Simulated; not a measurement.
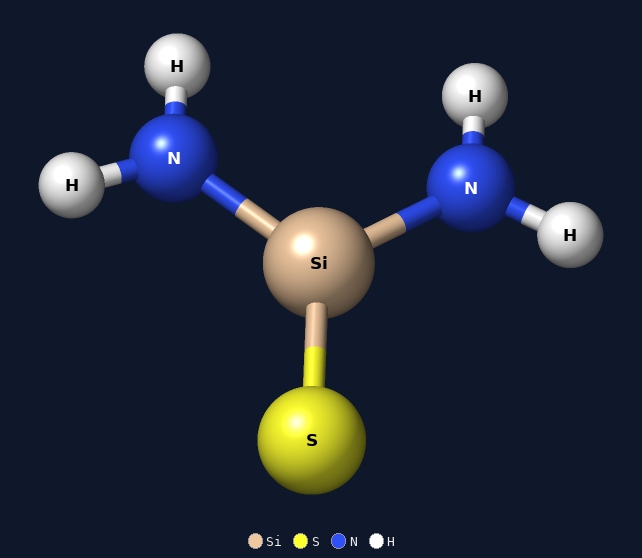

The picture shows a molecular structure as a ball-and-stick model. Every bond is drawn as one stick, whatever its order.

Computed geometry: PBE0-D4/def2-TZVP optimisation.

Count the atoms of each element.

H₄N₂SSi, 8 atoms: 4 hydrogen, 2 nitrogen, 1 sulfur and 1 silicon.

How many bonds of each kind are drawn?

4 N–H, 2 N–Si, 1 S–Si. Sticks follow a distance rule.

More results for the same structure follow; atom numbers are the same in all pictures, views and colours differ.

**Symmetry**

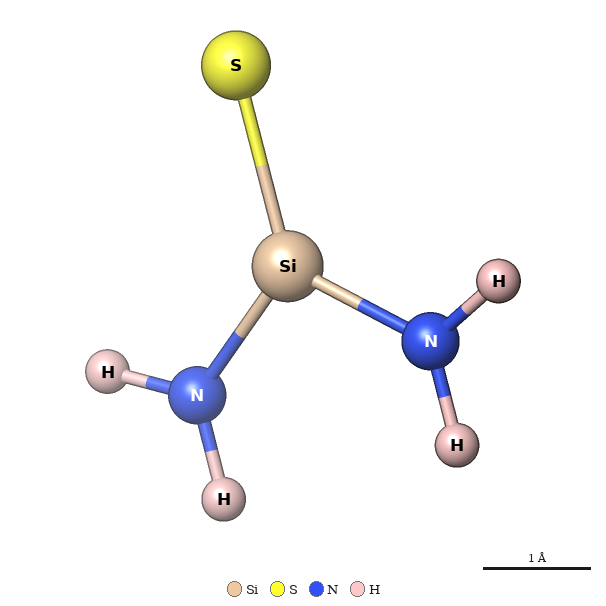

Depth is shown by fading: the farther an atom, the more it takes the colour of the background. Masses are those of the most abundant isotopes; constants are for the rigid equilibrium geometry.

What kind of rotor is it, and what are its rotational constants in MHz?

An asymmetric top (C2v): A = 7653, B = 3432, C = 2370 MHz. Ray's parameter κ is −0.60, nearer the prolate limit.

**Dipole moment**

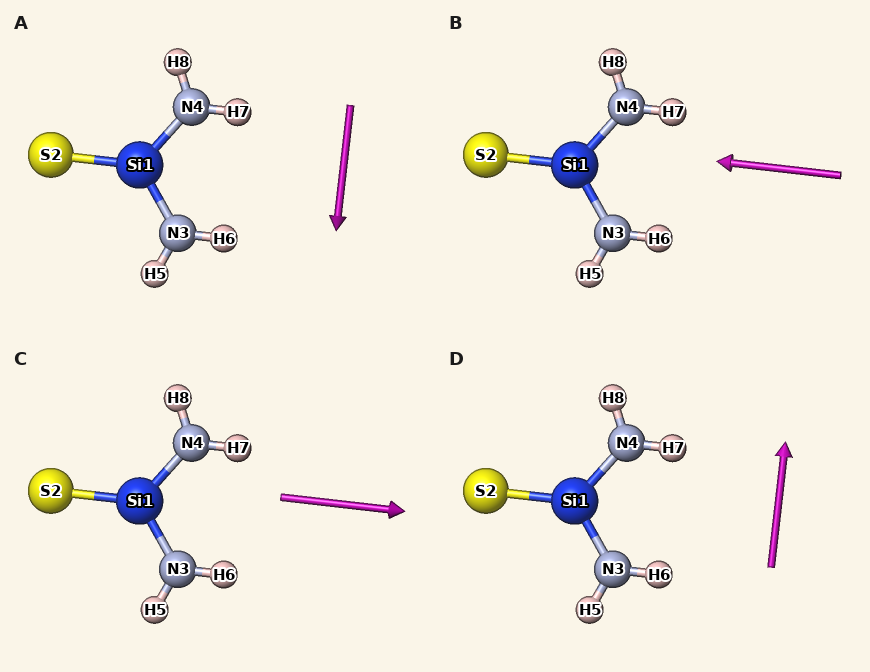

The same molecule four times, each with an arrow. Method: RKS PBE0-D4/def2-TZVP.

Which arrow points along the dipole moment, from the negative to the positive end?

C. The dipole moment is 5.40 D; it points from the side of S2 to the side of H6, H7 (the outermost atoms at the two ends).

**Charges**

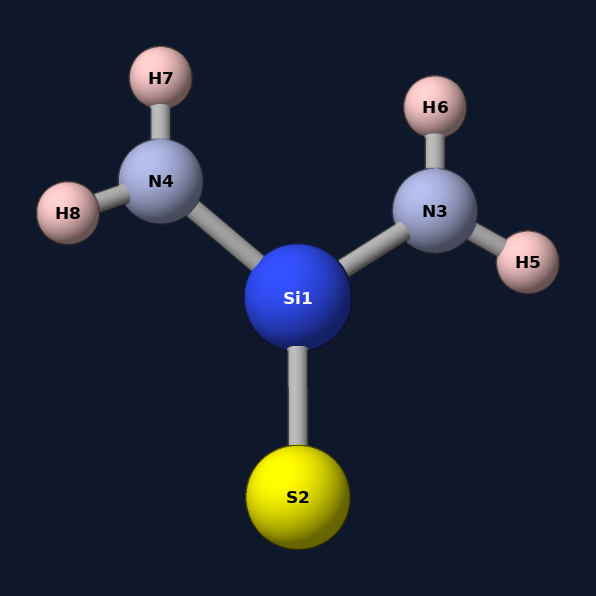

The questions are on Mulliken charges. Properties computed with RKS PBE0-D4/def2-TZVP.

Give the Mulliken charges atom by atom.

```csv
atom,value (e)
Si1,0.61
S2,−0.43
N3,−0.59
N4,−0.59
H5,0.27
H6,0.24
H7,0.24
H8,0.27
```

**Electronic properties**

Level of theory: RKS B3LYP-D4/def2-TZVPP.

What is the dispersion correction?

−30.7 kJ/mol.

Mulliken values depend strongly on the basis set and can even reverse the polarity of a bond.

Wall times with 8 atoms in the input: B3LYP-D4/def2-TZVPP, 1.5 s; PBE0-D4/def2-TZVP relaxation, 7 s; PBE0-D4/def2-TZVP vibrational analysis, 59 s. They ran on 4 threads (processor not recorded). Each time covers all that its run computed. The program was a development build.
